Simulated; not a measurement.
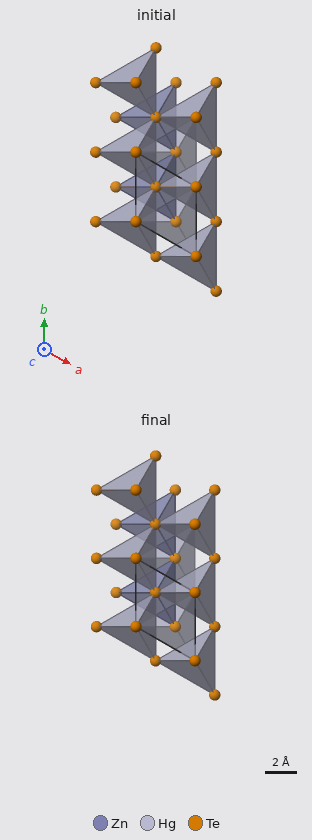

The structure of crystalline ZnHg2Te3 (built on the MnCd2Te3-156 type type) before (top) and after (bottom) a relaxation, at one scale.

A polyhedral model of the cell of the calculation, repeated 1 × 2 × 1 with one cell outlined, seen along the c axis.

Computed with DFT, PBEsol, plane waves, PAW. Set-up: plane-wave cutoff 420 eV; k-point mesh 6 × 6 × 2; occupations fermi dirac; smearing width 0.03 eV; no spin polarisation; cell and atoms relaxed; force threshold 0.01 eV/Å; at most 120 steps.

Q: Describe what moved and what it gained.

A: The energy falls by 66.8 meV per cell of the calculation in 4 accepted moves (5 points after the start). Largest force component: 0.33 eV/Å at the start, 0.0077 eV/Å at the end. The pressure goes from −1.62 to 0.00 GPa. At 1 point the geometry stayed and the basis and grid were re-selected for the new cell (energy shift of 1.9 meV per cell of the calculation at most each time). A Te atom moves most relative to the cell: 0.070 Å along −c. By element the largest moves are Te 0.070 Å, Hg 0.053 Å, Zn 0.004 Å. Cell: a = b 4.580 → 4.499 Å (−1.8 %), c 11.131 → 11.043 Å (−0.8 %). Volume −4.3 %. Some distances before and after: Te–Zn 2.725 → 2.630 Å, Te–Zn 2.763 → 2.703 Å, Hg–Te 2.822 → 2.793 Å, Hg–Te 2.832 → 2.807 Å. The space group stays P3m1 (No. 156).

Cost: the PBEsol relaxation behind this (6 atoms in its input) took 34 s (wall time) on 2 threads of Arm Neoverse V2, with a peak memory of 0.52 GiB. Launch command: `dft run input.yaml --threads 2 --pin off --max-ram 2211MiB --backend cpu --events-out ev --progress --plain --runs-dir out`. The host was shared, so the time is rough. The program was a development build.
